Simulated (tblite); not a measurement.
## Run report: C3H10B2N2O, frequency calculation

The run: frequency calculation of C3H10B2N2O. Method and program: GFN2-xTB harmonic vibrations, gas phase (tblite 0.8.0).

It belongs to a series of runs on one base structure; here: H on C replaced by BH2.

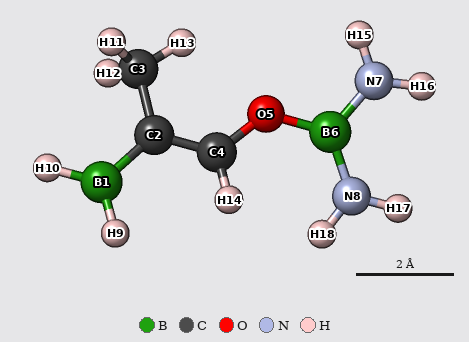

*The structure (ball-and-stick view, seen at a tilt; atoms are numbered from 1 in the order of the input).*

**Input**
```
{"job": {"kind": "ir", "xc": "GFN2-xTB", "basis": "xTB"}, "charge": 0, "multiplicity": 1}
B     -2.661539    -1.394841    -0.190910
C     -1.663122    -0.247910    -0.062824
C     -2.118136     1.191326    -0.054068
C     -0.340442    -0.513076     0.040377
O      0.600295     0.425179     0.172323
B      1.971447     0.214051     0.124604
N      2.758408     1.320377     0.495045
N      2.561613    -1.001637    -0.276365
H     -2.282623    -2.503736    -0.198487
H     -3.807468    -1.175172    -0.286825
H     -2.787685     1.366807     0.786632
H     -2.668638     1.416524    -0.966340
H     -1.269404     1.866456     0.022231
H     -0.002681    -1.546549     0.037935
H      2.345100     2.184705     0.789856
H      3.759971     1.331021     0.479801
H      3.553900    -1.131979    -0.322710
H      2.042245    -1.795227    -0.601932
```

The first line tells a small driver script what to run in tblite; the rest is the geometry in Å.

Run on 1 CPU thread, shared host.

Launched with:
```bash
OMP_NUM_THREADS=1 python <driver script> task.json out
```

**What the program printed**
```
mode    cm-1     km/mol
  1      22.9      0.61
  2      58.0      0.42
  3      77.9      0.33
  4     111.8      0.08
  5     205.4      0.49
  6     245.5      0.47
  7     277.2      0.27
  8     284.4      1.12
  9     320.6      0.95
 10     347.5      3.95
 11     379.9    322.91
 12     412.8     95.63
 13     438.9      2.36
 14     456.2     18.70
 15     470.6     31.74
 16     518.8     64.38
 17     525.1      3.20
 18     791.7      6.25
 19     816.6      7.30
 20     821.6    135.97
 21     844.4     24.66
 22     853.6     17.18
 23     863.1     14.16
 24     867.0     33.71
 25    1030.8     40.19
 26    1043.6      0.38
 27    1169.2     10.55
 28    1197.5     48.05
 29    1242.5   1209.20
 30    1300.7     96.61
 31    1344.2      3.21
 32    1376.9    265.96
 33    1395.8      2.98
 34    1484.5      4.83
 35    1489.9      5.47
 36    1521.6    209.21
 37    1530.6    188.04
 38    1607.5    405.16
 39    2617.6    174.18
 40    2647.5    167.79
 41    2982.9     69.22
 42    3005.2     37.15
 43    3019.0     36.45
 44    3041.2     21.99
 45    3539.5      4.13
 46    3543.5      5.26
 47    3581.0      0.07
 48    3588.9      0.68
```

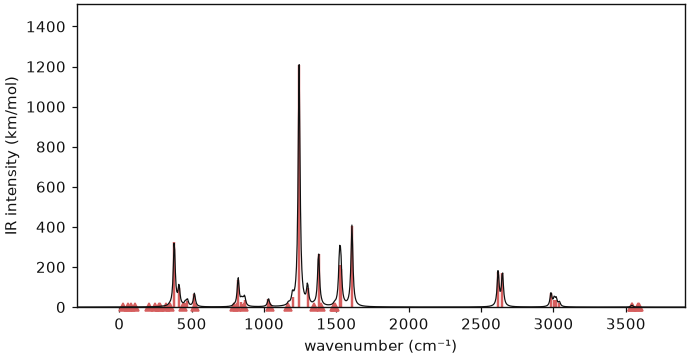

*Harmonic infrared spectrum, unscaled: sticks (degenerate modes added up, dark ones marked on the axis) with a Lorentzian envelope of 16 cm⁻¹ full width, scaled to the tallest stick.*

48 modes from 23 to 3589 cm⁻¹, none imaginary. The strongest line is at 1242 cm⁻¹ (1209 km/mol).

**Results in brief**

```json
{"quantity": "outcome", "value": "converged"}
{"quantity": "total energy", "value": "−651.8498 eV"}
{"quantity": "zero-point energy", "value": "87.6520 kcal/mol"}
{"quantity": "wall time", "value": "0.89 s"}
{"quantity": "peak memory", "value": "0.18 GiB"}
```

Hardware: one thread of Arm Neoverse N1. The machine was shared with other jobs.
